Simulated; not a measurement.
# Cr chain started as a strip of triangles: one chain at several levels of theory

Aim: how far do the period, the moment and the conductance of the Cr chain started as a strip of triangles depend on the functional, the datasets and spin-orbit coupling, and at what cost?

Main program and level: unnamed code; DFT PBE, plane waves, PAW; relaxation of a chain's period, in the first sound run; inputs show where later runs differ.

In doubt: warnings of the run leave room for a lower electronic state, so energies may not be the lowest and differences between runs may mislead.

### Step 1. The structure

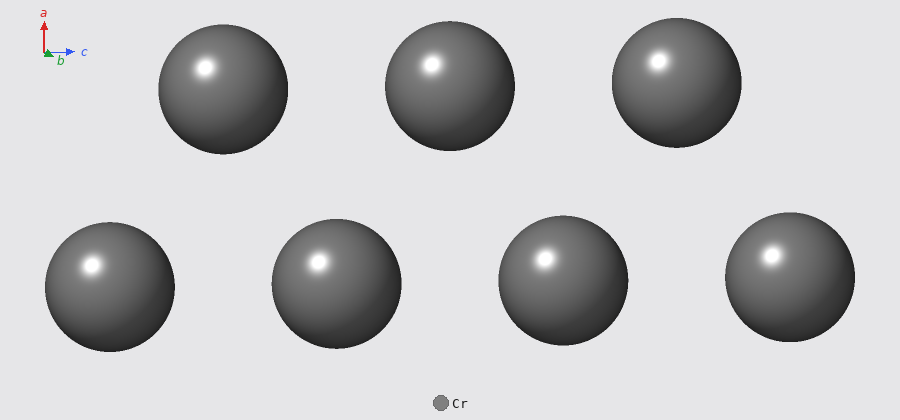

The starting structure, seen from the side, with the c axis across the page (chromium grey). 1×1×3 cells are drawn. Some periodic images of atoms are drawn too.

The cell holds 2 atoms: 2 Cr. Its edges and angles: a = 9.000 Å, b = 7.500 Å, c = 2.720 Å, α = 90.0°, β = 90.0°, γ = 90.0°. Vacuum lies along a and b. The structure's axis is c.

### Step 2. The relaxed wire, level PBE, cutoff 420 eV

Band widths follow the bond lengths, so the chain is relaxed first. The atoms and the third cell vector are free; the box across stays fixed as vacuum. Moments are seeded so that a magnetic state can form if it lies lower. A Fermi-Dirac smearing is set since the result may be a metal. The pressure printed is a third of the stress's trace over the whole box, vacuum included; only the stress along the axis is relaxed.

input.yaml reads:

```yaml
crystal:
  lattice:
    - [9.0, 0.0, 0.0]
    - [0.0, 7.5, 0.0]
    - [0.0, 0.0, 2.72023]
  atoms:
    - { symbol: Cr, position: [0.370884444, 0.5, 0.0], spin: 5.0 }
    - { symbol: Cr, position: [0.629115556, 0.5, 0.5], spin: 5.0 }
magnetization:
  spin_polarized: true
kpoints:
  mp_grid: { grid: [1, 1, 30] }
scf:
  occupations: { method: fermi_dirac, width: 0.05 }
hamiltonian:
  xc: pbe
relax:
  cell: { fix: [a, b, alpha, beta, gamma] }
  max_steps: 60
```

Command:

```sh
> dft run input.yaml --threads 4 --pin off --max-ram 8192MiB --backend cpu --events-out ev --progress --plain --runs-dir out
```

Numbers of over 12 decimals in the logs are rounded to 6 here.

Output:

```text
Engine: dft, aarch64-unknown-linux-gnu
Pseudopotentials: kind: paw
Pseudopotential: Cr, paw, valence charge 14, recommended cutoff 420 eV (normal), Cr.paw
Functional definition: PBE
  parameter kappa = 0.804
  parameter beta = 0.066725
  exchange = pbe_x(kappa = kappa, mu = beta*pi^2/3)
  correlation = pbe_c(beta = beta)
Crystal: 2 atoms, lattice volume = 183.616 Å³
Basis set: ecut = 420 eV, 3635 PW (Γ), exchange–correlation on 128×108×40 points (8 copies of the dense FFT grid, shifted against one another)
Bands: 23, of which v1, the nominal top of the filled ones, is band 14 counted from 1 (13 counted from 0)
Symmetry: 8 space group operations
Space group: Pmma (ITA 51), of the structure as read, at distance tolerance 5.7e-5 Å
Magnetic group: BNS 51.289 (UNI 387), of the structure as read, at distance tolerance 5.7e-5 Å
k-points: 16 of 30
Non-local potential: Cr, projectors of the file, l = 0: 3, l = 1: 2, l = 2: 3, l = 3: 1
PAW form: soft (Blöchl's): semilocal exchange-correlation on the pseudo side does not see the compensation charge
PAW one-centre angular grid: Cr, 590 points (default); XC on 64 Gauss nodes
Initial density: superposition of atomic densities (neutral atoms: chi_scale 0, normalization atom)
Starting moments: Σ|m| = 10 μB on 2 of 2 sites
Initial wavefunctions: pseudopotential atomic-orbital guess
Functional: x = pbe(κ = 0.804, μ = 0.219515), c = pbe(β = 0.066725)
SCF iter   1: F=—  HF=-6749.296191 eV  |F-HF|=—  |Δ(HF+E_count)|=         —  Δρ=1.58e-2 (↑1.58e-2 ↓1.00e-2)  dr2=1.40e0  dr2_m=1.76e-1  M=9.590 μB ∫|m|=9.590 μB  β_m=0.30  ethr=3.10e-3  ⟨swp⟩=6.0  Hψ=3322  notcnv=0
Mixer restart at iter 1: flushing history
preconditioner: auto → LDOS  [metal: Δε(μ)=0.069 eV  Ē_g=4.683 eV  σ=0.050 eV  W_gap=0.32  n_scr=20 (ndim 8)  ℏωp=9.5 eV  f_vac=0.585  D(μ)=1.82/eV (n_scr^D=8)]
spin=Collinear: LDOS preconditioning applied to the charge; magnetization (m = ρ↑ − ρ↓) channel mixes plain (no charge-response kernel on spin).
SCF iter   2: F=—  HF=-6749.139956 eV  |F-HF|=—  |Δ(HF+E_count)|=   1.56e-1  Δρ=9.42e-3 (↑9.42e-3 ↓6.67e-3)  dr2=4.18e-1  dr2_m=6.83e-2  M=9.690 μB ∫|m|=9.690 μB  β_m=0.48  ethr=3.10e-3  ⟨swp⟩=2.4  Hψ=1373  notcnv=0  defer=51
SCF iter   3: F=—  HF=-6749.212244 eV  |F-HF|=—  |Δ(HF+E_count)|=   7.23e-2  Δρ=4.37e-3 (↑4.37e-3 ↓3.27e-3)  dr2=3.23e-2  dr2_m=1.77e-2  M=9.669 μB ∫|m|=9.670 μB  β_m=0.67  ethr=1.49e-3  ⟨swp⟩=2.0  Hψ=1146  notcnv=0  defer=51
SCF iter   4: F=—  HF=-6749.297297 eV  |F-HF|=—  |Δ(HF+E_count)|=         —  Δρ=2.35e-3 (↑2.35e-3 ↓2.26e-3)  dr2=4.61e-3  dr2_m=8.16e-3  M=9.491 μB ∫|m|=9.491 μB  β_m=0.67  ethr=1.15e-4  ⟨swp⟩=2.2  Hψ=1483  notcnv=0  defer=51
Mixer restart at iter 4: flushing history
SCF iter   5: F=—  HF=-6749.300695 eV  |F-HF|=—  |Δ(HF+E_count)|=   3.40e-3  Δρ=9.42e-4 (↑8.42e-4 ↓9.42e-4)  dr2=3.90e-4  dr2_m=1.16e-3  M=9.481 μB ∫|m|=9.481 μB  β_m=0.81  ethr=1.65e-5  ⟨swp⟩=2.5  Hψ=1247  notcnv=0  defer=51
SCF iter   6: F=—  HF=-6749.303333 eV  |F-HF|=—  |Δ(HF+E_count)|=   2.64e-3  Δρ=9.84e-4 (↑9.84e-4 ↓6.38e-4)  dr2=1.45e-3  dr2_m=9.40e-4  M=9.434 μB ∫|m|=9.435 μB  β_m=0.81  ethr=1.39e-6  ⟨swp⟩=2.0  Hψ=1341  notcnv=0  defer=51
SCF iter   7: F=—  HF=-6749.303233 eV  |F-HF|=—  |Δ(HF+E_count)|=   9.95e-5  Δρ=3.08e-4 (↑3.08e-4 ↓5.82e-5)  dr2=1.43e-4  dr2_m=4.63e-5  M=9.436 μB ∫|m|=9.436 μB  β_m=0.66  ethr=1.39e-6  ⟨swp⟩=2.0  Hψ=1336  notcnv=0  defer=51
SCF iter   8: F=—  HF=-6749.303198 eV  |F-HF|=—  |Δ(HF+E_count)|=   3.49e-5  Δρ=4.79e-5 (↑3.87e-5 ↓4.79e-5)  dr2=3.94e-6  dr2_m=2.41e-6  M=9.434 μB ∫|m|=9.434 μB  β_m=0.83  ethr=5.10e-7  ⟨swp⟩=2.1  Hψ=998  notcnv=0  defer=51
SCF iter   9: F=—  HF=-6749.303210 eV  |F-HF|=—  |Δ(HF+E_count)|=   1.19e-5  Δρ=1.21e-5 (↑8.40e-6 ↓1.21e-5)  dr2=2.43e-7  dr2_m=1.49e-7  M=9.431 μB ∫|m|=9.432 μB  β_m=0.91  ethr=1.41e-8  ⟨swp⟩=2.4  Hψ=1166  notcnv=0  defer=51
SCF iter  10: F=—  HF=-6749.303211 eV  |F-HF|=—  |Δ(HF+E_count)|=   6.90e-7  Δρ=2.56e-6 (↑1.82e-6 ↓2.56e-6)  dr2=9.64e-9  dr2_m=5.89e-9  M=9.431 μB ∫|m|=9.431 μB  β_m=0.96  ethr=8.68e-10  ⟨swp⟩=2.8  Hψ=1237  notcnv=0  defer=51
SCF iter  11: F=-6749.303211 eV  HF=-6749.303211 eV  |F-HF|=6.63e-10  |Δ(HF+E_count)|=   4.31e-8  Δρ=7.84e-7 (↑7.84e-7 ↓3.22e-7)  dr2=1.53e-9  dr2_m=2.63e-10  M=9.431 μB ∫|m|=9.431 μB  ethr=3.44e-11  ⟨swp⟩=1.7  Hψ=2164  notcnv=0
SCF 1 converged in 11 iterations: F = -6749.303211 eV  dr2 = 1.53e-9
  greatest PAW one-centre occupation: 1.000 electrons in one spin orbital (limit 2), on the Cr atom at site 1 (counted from 0), in its partial waves of l = 0
relax step   1: F+E_penalty+E_count = -6749.30321094 eV  Δ(F+E_penalty+E_count) = +0.000e0 eV  max|allowed force component| = 7.022e-1 eV/Å  Δτ_max = 0.0000 Å  P = +1.005 GPa  Ω = 183.616 Å³  fix = [a, b, alpha, beta, gamma]  reactions: a +1.518, b -0.199 GPa  (11 SCF iters, dr2 threshold 1.00e-7 eV, accepted)
Crystal: 2 atoms, lattice volume = 187.916 Å³
Basis set: ecut = 420 eV, 3687 PW (Γ), exchange–correlation on 128×108×40 points (8 copies of the dense FFT grid, shifted against one another)
Initial density: handed on by an earlier stage of this run
Starting moments: Σ|m| = 10 μB on 2 of 2 sites; this step starts from the density that it was given
Initial wavefunctions: those handed on with the density
iter 1 solved again at ethr=1.62e-4 eV; its pass at ethr=3.10e-3 eV (dr2=4.54e-2 eV) is discarded
SCF iter   1: F=—  HF=-6749.300301 eV  |F-HF|=—  |Δ(HF+E_count)|=         —  Δρ=1.32e-2 (↑1.32e-2 ↓1.15e-2)  dr2=4.57e-2  dr2_m=2.57e-1  M=9.766 μB ∫|m|=9.766 μB  β_m=0.30  ethr=1.62e-4  ⟨swp⟩=1.1  Hψ=3907  notcnv=0
preconditioner: auto → LDOS  [metal: Δε(μ)=0.045 eV  Ē_g=4.099 eV  σ=0.050 eV  W_gap=0.21  n_scr=20 (ndim 8)  ℏωp=9.4 eV  f_vac=0.605  D(μ)=2.10/eV (n_scr^D=10)]
spin=Collinear: LDOS preconditioning applied to the charge; magnetization (m = ρ↑ − ρ↓) channel mixes plain (no charge-response kernel on spin).
SCF iter   2: F=—  HF=-6749.342405 eV  |F-HF|=—  |Δ(HF+E_count)|=   4.21e-2  Δρ=8.88e-3 (↑8.88e-3 ↓8.11e-3)  dr2=1.42e-2  dr2_m=1.22e-1  M=9.744 μB ∫|m|=9.744 μB  β_m=0.59  ethr=1.62e-4  ⟨swp⟩=2.4  Hψ=1169  notcnv=0
SCF iter   3: F=—  HF=-6749.395029 eV  |F-HF|=—  |Δ(HF+E_count)|=   5.26e-2  Δρ=1.36e-3 (↑1.36e-3 ↓1.06e-3)  dr2=2.12e-3  dr2_m=2.10e-3  M=9.745 μB ∫|m|=9.745 μB  β_m=0.56  ethr=5.09e-5  ⟨swp⟩=2.0  Hψ=1457  notcnv=0
SCF iter   4: F=—  HF=-6749.395323 eV  |F-HF|=—  |Δ(HF+E_count)|=   2.94e-4  Δρ=2.01e-4 (↑2.01e-4 ↓1.60e-4)  dr2=6.59e-5  dr2_m=2.71e-5  M=9.736 μB ∫|m|=9.736 μB  β_m=0.73  ethr=7.57e-6  ⟨swp⟩=2.5  Hψ=1272  notcnv=0
[...]
SCF iter   5: F=—  HF=-6749.401598 eV  |F-HF|=—  |Δ(HF+E_count)|=   6.86e-6  Δρ=1.30e-5 (↑1.30e-5 ↓7.79e-6)  dr2=1.15e-7  dr2_m=1.64e-7  M=9.780 μB ∫|m|=9.780 μB  β_m=0.90  ethr=4.88e-9  ⟨swp⟩=2.1  Hψ=1229  notcnv=0
SCF iter   6: F=-6749.401598 eV  HF=-6749.401598 eV  |F-HF|=1.08e-8  |Δ(HF+E_count)|=   5.02e-7  Δρ=4.89e-6 (↑4.89e-6 ↓4.79e-6)  dr2=7.77e-8  dr2_m=3.38e-8  M=9.780 μB ∫|m|=9.780 μB  ethr=4.11e-10  ⟨swp⟩=2.2  Hψ=2469  notcnv=0
SCF 3 converged in 6 iterations: F = -6749.401598 eV  dr2 = 7.77e-8
relax step   3: F+E_penalty+E_count = -6749.40159830 eV  Δ(F+E_penalty+E_count) = -6.046e-3 eV  max|allowed force component| = 1.640e-2 eV/Å  Δτ_max = 0.0036 Å  P = +0.022 GPa  Ω = 190.278 Å³  energy of the carried Pulay correction = -3.749e-4 eV  fix = [a, b, alpha, beta, gamma]  reactions: a +0.090, b -0.225 GPa  (6 SCF iters, dr2 threshold 2.00e-7 eV, accepted)
[...]
relax step   4: F+E_penalty+E_count = -6749.40234635 eV  Δ(F+E_penalty+E_count) = -7.480e-4 eV  max|allowed force component| = 1.991e-3 eV/Å  Δτ_max = 0.0040 Å  P = -0.030 GPa  Ω = 191.370 Å³  energy of the carried Pulay correction = -4.351e-4 eV  fix = [a, b, alpha, beta, gamma]  reactions: a +0.119, b -0.226 GPa  (6 SCF iters, dr2 threshold 9.93e-8 eV, accepted)
Initial wavefunctions: pseudopotential atomic-orbital guess (no wavefunctions were taken with the density)
iter 1 solved again at ethr=4.57e-7 eV; its pass at ethr=3.10e-3 eV (dr2=1.28e-4 eV) is discarded
SCF iter   1: F=—  HF=-6749.398195 eV  |F-HF|=—  |Δ(HF+E_count)|=         —  Δρ=1.72e-4 (↑1.72e-4 ↓7.54e-5)  dr2=8.08e-5  dr2_m=5.18e-6  M=9.789 μB ∫|m|=9.789 μB  β_m=0.65  ethr=4.57e-7  ⟨swp⟩=3.0  Hψ=5135  notcnv=0
preconditioner: auto → LDOS  [metal: Δε(μ)=0.029 eV  Ē_g=4.079 eV  σ=0.050 eV  W_gap=0.14  n_scr=10 (ndim 8)  ℏωp=9.3 eV  f_vac=0.604  D(μ)=2.07/eV (n_scr^D=10)]
spin=Collinear: LDOS preconditioning applied to the charge; magnetization (m = ρ↑ − ρ↓) channel mixes plain (no charge-response kernel on spin).
SCF iter   2: F=—  HF=-6749.401629 eV  |F-HF|=—  |Δ(HF+E_count)|=   3.43e-3  Δρ=6.51e-5 (↑6.51e-5 ↓3.00e-5)  dr2=1.87e-5  dr2_m=1.12e-6  M=9.787 μB ∫|m|=9.787 μB  β_m=0.40  ethr=2.89e-7  ⟨swp⟩=2.8  Hψ=1342  notcnv=0
SCF iter   3: F=—  HF=-6749.401878 eV  |F-HF|=—  |Δ(HF+E_count)|=   2.50e-4  Δρ=5.18e-5 (↑5.18e-5 ↓2.44e-5)  dr2=4.79e-6  dr2_m=5.12e-7  M=9.787 μB ∫|m|=9.787 μB  β_m=0.70  ethr=6.69e-8  ⟨swp⟩=1.9  Hψ=905  notcnv=0
SCF iter   4: F=—  HF=-6749.402980 eV  |F-HF|=—  |Δ(HF+E_count)|=   1.10e-3  Δρ=1.55e-5 (↑1.55e-5 ↓6.84e-6)  dr2=1.55e-6  dr2_m=7.51e-8  M=9.787 μB ∫|m|=9.788 μB  β_m=0.85  ethr=1.71e-8  ⟨swp⟩=2.9  Hψ=1334  notcnv=0
SCF iter   5: F=—  HF=-6749.403139 eV  |F-HF|=—  |Δ(HF+E_count)|=   1.58e-4  Δρ=4.27e-6 (↑4.27e-6 ↓1.87e-6)  dr2=6.61e-8  dr2_m=4.55e-9  M=9.788 μB ∫|m|=9.788 μB  β_m=0.86  ethr=5.55e-9  ⟨swp⟩=2.8  Hψ=1263  notcnv=0
SCF iter   6: F=—  HF=-6749.403140 eV  |F-HF|=—  |Δ(HF+E_count)|=   1.03e-6  Δρ=3.29e-6 (↑3.29e-6 ↓8.32e-7)  dr2=1.94e-8  dr2_m=5.67e-9  M=9.788 μB ∫|m|=9.788 μB  β_m=0.69  ethr=2.36e-10  ⟨swp⟩=2.8  Hψ=1278  notcnv=0
SCF iter   7: F=—  HF=-6749.403140 eV  |F-HF|=—  |Δ(HF+E_count)|=   5.10e-9  Δρ=5.02e-7 (↑5.02e-7 ↓2.32e-7)  dr2=7.81e-10  dr2_m=1.41e-10  M=9.788 μB ∫|m|=9.788 μB  β_m=0.78  ethr=6.94e-11  ⟨swp⟩=2.4  Hψ=1061  notcnv=0
SCF iter   8: F=—  HF=-6749.403112 eV  |F-HF|=—  |Δ(HF+E_count)|=   2.78e-5  Δρ=7.54e-7 (↑7.54e-7 ↓5.32e-7)  dr2=2.05e-9  dr2_m=3.00e-10  M=9.788 μB ∫|m|=9.788 μB  β_m=0.78  ethr=2.79e-12  ⟨swp⟩=4.3  Hψ=1828  notcnv=0
SCF iter   9: F=—  HF=-6749.403112 eV  |F-HF|=—  |Δ(HF+E_count)|=   2.99e-8  Δρ=5.59e-7 (↑5.59e-7 ↓3.97e-7)  dr2=1.16e-9  dr2_m=1.77e-10  M=9.788 μB ∫|m|=9.788 μB  β_m=0.89  ethr=2.79e-12  ⟨swp⟩=2.1  Hψ=973  notcnv=0
SCF iter  10: F=—  HF=-6749.403112 eV  |F-HF|=—  |Δ(HF+E_count)|=   4.02e-8  Δρ=5.04e-8 (↑5.04e-8 ↓3.14e-8)  dr2=2.13e-11  dr2_m=1.23e-12  M=9.788 μB ∫|m|=9.788 μB  β_m=0.86  ethr=2.79e-12  ⟨swp⟩=3.3  Hψ=1164  notcnv=0
SCF iter  11: F=—  HF=-6749.403112 eV  |F-HF|=—  |Δ(HF+E_count)|=  5.19e-10  Δρ=1.91e-8 (↑1.64e-8 ↓1.91e-8)  dr2=5.61e-13  dr2_m=3.72e-13  M=9.788 μB ∫|m|=9.788 μB  β_m=0.93  ethr=1.00e-12  ⟨swp⟩=1.9  Hψ=885  notcnv=0
SCF iter  12: F=-6749.403112 eV  HF=-6749.403112 eV  |F-HF|=2.73e-12  |Δ(HF+E_count)|=  1.82e-11  Δρ=2.16e-8 (↑2.16e-8 ↓7.80e-9)  dr2=6.53e-13  dr2_m=3.26e-13  M=9.788 μB ∫|m|=9.788 μB  ethr=1.00e-12  ⟨swp⟩=3.6  Hψ=2384  notcnv=0
SCF 5 converged in 12 iterations: F = -6749.403112 eV  dr2 = 6.53e-13
relax step   5: F+E_penalty+E_count = -6749.40311195 eV  Δ(F+E_penalty+E_count) = -7.656e-4 eV  max|allowed force component| = 2.142e-3 eV/Å  Δτ_max = 0.0000 Å  P = -0.020 GPa  Ω = 191.370 Å³  fix = [a, b, alpha, beta, gamma]  reactions: a +0.123, b -0.221 GPa  stress off target by 3.88e-2 GPa on what of the cell is left free  SCF on the basis re-selected at this cell (its energy is not comparable with the rows above)  (12 SCF iters)
basis re-selected at this cell: Δ(F+E_penalty+E_count) = -7.656e-4 eV, ΔP = +0.010 GPa vs the last step (what re-selecting the basis moved, of the pressure what is left beyond the Pulay correction that the steps carried, after the strain that the cell walked since its last selection, with what the two solves' SCF thresholds leave and, on support functions, any second-order correction that the steps lacked; it is no m [...]
WARN: an SCF from antiferromagnetic starting moments (-5.00, 5.00 Bohr magnetons, atom by atom) was not made, by what the run has read of turns of its moments that order reads lower: the deck asks for what bars it, or types moments that do (magnetization.spin_polarized, in the input reference, names some of the keys), or the run goes by scf.lower_state_search: light, the default, which as a rule tries one only behind [...]
SCF converged after 12 iterations
Magnetization: 9.7877 μB (18.8938 up, 9.1062 down)
Absolute magnetization: 9.7878 μB (∫|ρ↑−ρ↓|)
Spin contamination: 0.0071 ħ² per cell (⟨S²⟩ above its minimum at these occupations)
Per-site moments (μB) at R_I (Å): [(4.089553, 1.169481), (4.089553, 1.169481)]
Free energy (F): -6749.403112 eV
Harris-Foulkes:  -6749.403112 eV  (|F-HF|=2.73e-12)
Internal energy: -6749.385739 eV  (E = F + TS)
E sigma→0 (E₀):  -6749.394425 eV
Entropy (-TS):   -0.017373 eV (-8.687 meV/atom)
Fermi energy:    -0.665612 eV
--- Per-component energies (eV) ---
  E_band       = -814.491362
  E_kinetic    = 681.051853
  E_local      = -7646.561513  (includes V_loc(G=0)·N_el)
  E_nonlocal   = 177.328081
  E_hartree    = 3409.799179
  E_xc         = -270.417863
  E_vxc        = -344.103050  (∫ρ·V_xc dr)
  E_paw        = -2405.171395  (= ΣΔE_a)
  E_vpaw       = -501.805746  (= ΣTr[D̂ρ^β])
  E_aug_tail   = 0.000729  (compensation charges beyond the density's cutoff)
  E_ewald      = -695.414809
  E_smearing   = -0.017373  (= −TS)
  E_closure    = 0.000000  (closes the sum)
  Σ components = -6749.403112   (vs F -6749.403112, Δ=0.00e0)
--- Forces (eV/Å), atoms counted from 1 ---
  atom   1  Cr     0.00214249     0.00000000     0.00000000
  atom   2  Cr    -0.00214249     0.00000000     0.00000000
  max |Σ_I F_I| component: 4.34e-19 eV/Å
--- Stress (GPa, compression-positive) ---
        0.122629       0.000000       0.000000
        0.000000      -0.220853       0.000000
        0.000000       0.000000       0.038813
  P = ⅓ Tr σ = -0.0198 GPa (-0.198 kbar)
--- Relaxed structure (4 steps of the walk, 4 accepted, 1 SCFs on fresh bases) ---
  F+E_penalty+E_count = -6749.40311195 eV   max|allowed force component| = 2.142e-3 eV/Å   (the final SCF, on the basis selected at the relaxed cell)
  cell:  # Å, volume = 191.3697 Å³
    - [9.0, 0.0, 0.0]
    - [0.0, 7.5, 0.0]
    - [0.0, 0.0, 2.835107]
  atoms:
    - { symbol: Cr, position: [0.360841, 0.5, 0.0] }
    - { symbol: Cr, position: [0.639159, 0.5, 0.5] }
```

Wall time 13 s (4 threads of Arm Neoverse V1, shared host); peak memory 0.52 GiB; 49 s of CPU time.

Relaxation path:

```tsv
step	energy less that of the first step (eV)	largest force component (eV/Å)	pressure (GPa)	volume (Å³)
1	0.0000	0.7022	1.01	183.62
2	-0.0923	0.0173	0.20	187.92
3	-0.0984	0.0164	0.02	190.28
4	-0.0991	0.0020	-0.03	191.37
5*	-0.0999	0.0021	-0.02	191.37
```

Relaxation steps marked * repeat the geometry before them on a plane-wave basis chosen anew for their cell, so energy and pressure can jump there.

The run keeps the 8 symmetry operations that it works with, so distortions that break them were not tested.

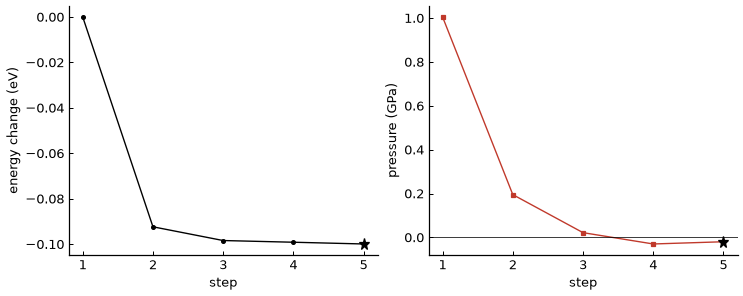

Energy and pressure along the relaxation. Stars mark steps on a basis chosen anew.

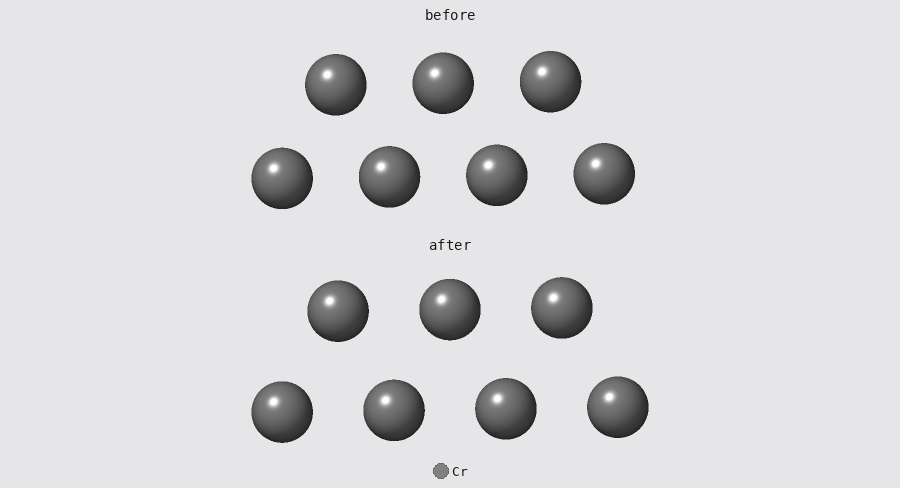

The structure before and after the relaxation, drawn at the same scale.

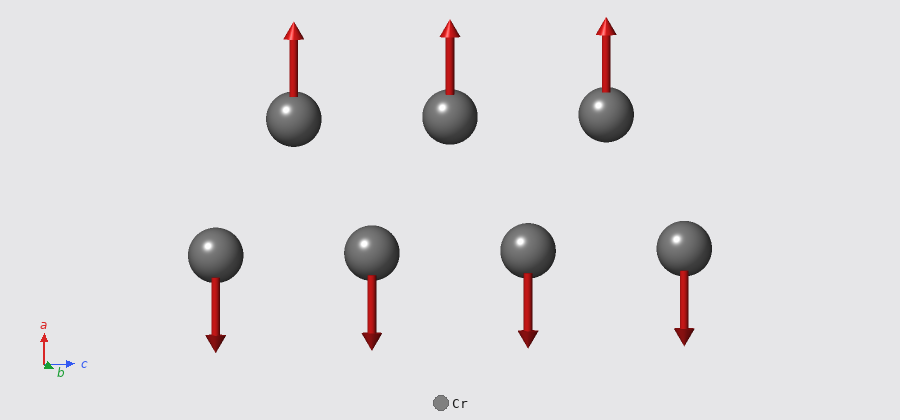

Displacements in the relaxation, exaggerated, measured against the changing cell; the longest in the cell stands for 0.09 Å. 1×1×3 cells are drawn. Some periodic images of atoms are drawn too.

```tsv
cell as run	before	after	change
c (Å)	2.720	2.835	+4.2 %
```

The atoms that moved most (Å, along periodic axes as changes of fractional coordinates times the final cell, across vacuum about the mean position):

```tsv
atom	dx	dy	dz	length
Cr1	-0.090	0.000	0.000	0.090
Cr2	0.090	0.000	0.000	0.090
```

The relaxed structure:

```
Cr
1.0
     9.00000    0.00000    0.00000
     0.00000    7.50000    0.00000
     0.00000    0.00000    2.83511
Cr
2
Direct
  0.36084 0.50000 0.00000
  0.63916 0.50000 0.50000
```

This step gave:

* energy at zero smearing: -6749.3944 eV
* total moment: 9.788 μB
* absolute moment: 9.788 μB
* cell length along the wire: 2.835 Å

[end of part 1 of 4]

[Logs are printed without paths, hosts, clocks, repeated set-up lines and the standing remarks that a program may print on its own settings, such as how far it seeks lower states.]

[Hosts, paths, dates, database ids (printed as entryN), source tags and the programs' standing remarks are cut or masked in the printed files.]
